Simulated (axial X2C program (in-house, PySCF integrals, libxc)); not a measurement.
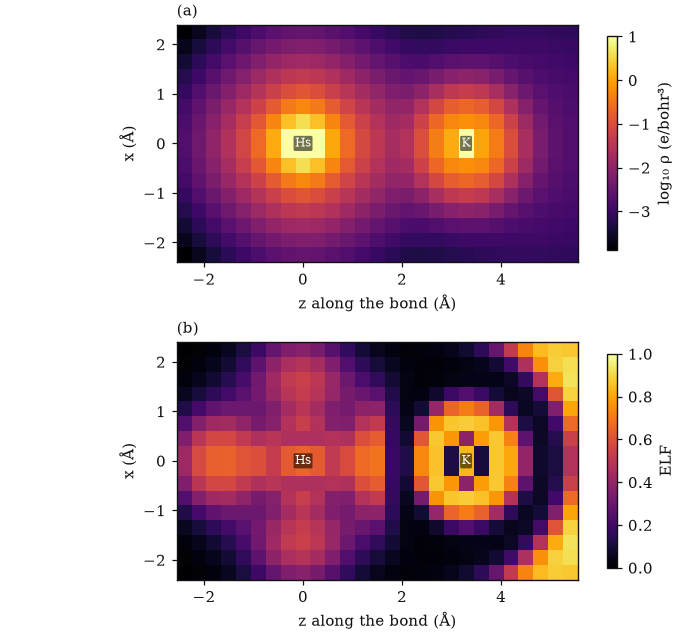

*(a) electron density on a logarithmic scale; (b) electron localisation function, in a plane that holds the axis, at 3.29 Å, on points 0.3 Å apart (one half computed, the other mirrored); the structure near the nuclei is finer than these points.*

**Relativistic diatomic calculation for HsK⁻**

- system: HsK⁻, single determinant with M_S = 2 and |Λ| = 2.
- method: PBE0, spin-free X2C-1e, Hs dyall-av2z, K dyall-av2z (cores contracted) (axial X2C program (in-house, PySCF integrals, libxc))

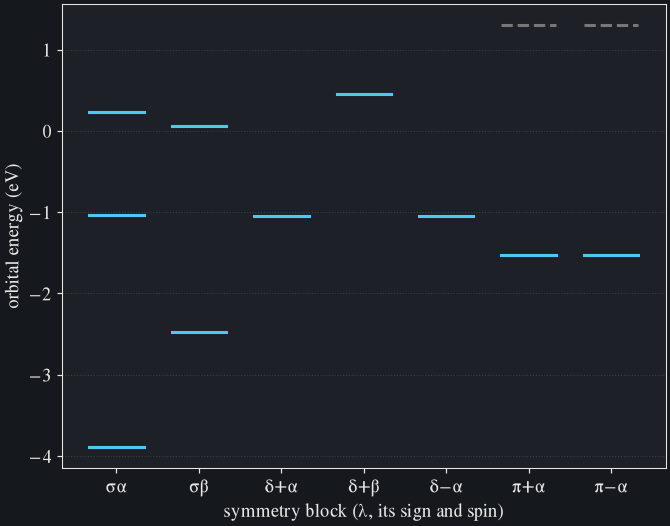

*Orbital energies near the frontier at 3.29 Å, filled (solid) and empty (dashed); a label such as π−α means λ = −1 and α spin.*

The highest filled orbital (δ+β; 100 % Hs d) lies at 0.46 eV, the lowest empty one (π−α; 99 % K p) at 1.30 eV. A filled level above zero is held only by the finite basis .

These pictures come from the run below.

**Input**
```
{"zs": [108, 19], "q": -1, "bas": ["dyall-av2z", "dyall-av2z"], "levels": ["PBE0", "HF", "BP86", "r2SCAN0"], "cc": false, "r0": 3.3, "npts": 10, "nst": 2, "ntry": 6}
```

The line is the task of a batch: nuclear charges, charge, bases, the levels to run, a first guess of the distance and further settings. This report covers PBE0 without spin-orbit coupling. The log is that of the reference distance 3.292 Å.

Launched within a batch (the task file carries these settings):
```bash
python <driver script> task.json out
```

**The program's output**
```
spin-free X2C-1e  PBE0
basis functions 227  fitting functions 1205  grid points 5807
iter        total energy     max residual
   1     -43217.685953719     6.29e-01
   2     -43217.687011624     2.36e-04
   3     -43217.687012241     7.28e-04
   4     -43217.687012766     1.90e-04
   5     -43217.687012885     7.20e-05
   6     -43217.687012904     3.95e-05
   7     -43217.687012921     1.65e-05
   8     -43217.687012925     9.36e-06
converged
one-electron -58950.56935151  Coulomb 16102.16884027  exact exchange -171.39695651  xc functional -527.74119670  nuclear repulsion 329.85165152
```

**Outcome**

```
                    quantity                                                                 value
                     outcome                           not converged in a step after the SCF shown
largest ⟨S²⟩ along the curve                                                                  6.04
                    hardware  1 thread of Arm Neoverse N1, 54 GiB of memory available, shared host
                   wall time                                                                 9.4 s
                 peak memory                                                              0.52 GiB
```

**What went wrong**

The SCF whose log is shown converged, but a later step did not. The run therefore gave no full result.
